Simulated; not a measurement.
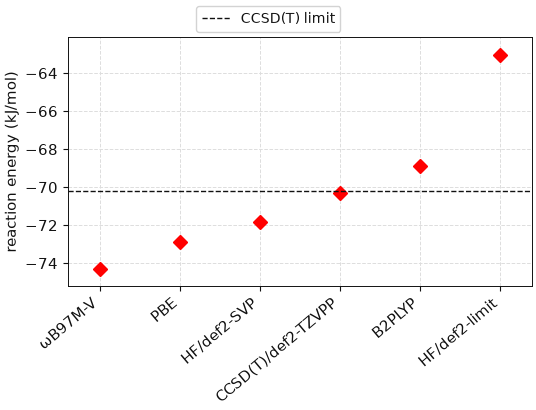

Electronic reaction energy of BAsH₄ (B[AsH2]) + CH₆SeSi ([SiH3]C[SeH]) → CH₈AsBSi ([SiH3]CB[AsH2]) + H₂Se ([SeH2]) (SMILES in brackets) at several levels (functionals in def2-TZVPP unless a basis is named), isolated molecules at PBE0-D4 triple-zeta geometries, minima by their frequencies, no zero-point or thermal terms. The line is frozen-core CCSD(T) at the basis limit (MP2 extrapolated from triple and quadruple zeta, plus CCSD(T) less MP2 in a smaller set). B2PLYP holds a correlation term that converges slowly with the basis, so part of the distance to the limit is basis error. No dispersion term is added to PBE and B2PLYP. The distance of HF/def2-SVP and CCSD(T)/def2-TZVPP to the limit includes basis error.

Which level comes closest to the line (CCSD(T) limit), and which misses most?

Closest CCSD(T)/def2-TZVPP (−70.3 kJ/mol), against −70.2 kJ/mol; farthest HF/def2-limit (−63.0 kJ/mol).

Give the values.

```csv
level,kJ/mol,less CCSD(T) limit
ωB97M-V,−74.3,−4.1
PBE,−72.9,−2.7
HF/def2-SVP,−71.8,−1.6
CCSD(T)/def2-TZVPP,−70.3,−0.1
B2PLYP,−68.9,1.3
HF/def2-limit,−63.0,7.2
CCSD(T) limit,−70.2,0.0
```

Note: no scalar relativity up to krypton; outer-core shells are correlated without core-valence functions, which makes the correlated values less sure; one conformer of each flexible molecule.
